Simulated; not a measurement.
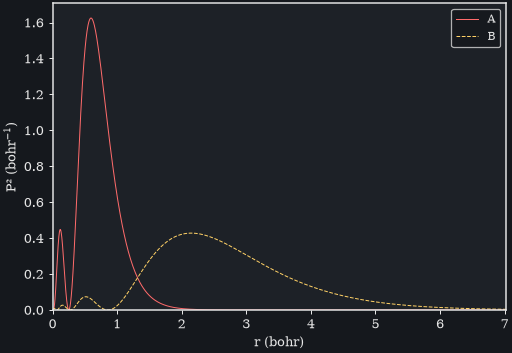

System: atomic zinc (Zn), configuration [Ar] 3d10 4s2. Level of theory: non-relativistic Kohn-Sham, r2SCAN, spin-polarised, spherical densities, point nucleus. Computed with the in-house radial solver.

The plot shows the radial probability densities P² of 3p and 4s.

### Which curve belongs to which orbital?

A is 3p; B is 4s. 3p: outer maximum at 0.596 bohr, ⟨r⟩ = 0.718 bohr, 1 node, eigenvalue −85.0 eV; 4s: outer maximum at 2.15 bohr, ⟨r⟩ = 2.70 bohr, 3 nodes, eigenvalue −6.06 eV.

The run behind this took 0.16 s of wall time on one thread (processor not recorded).
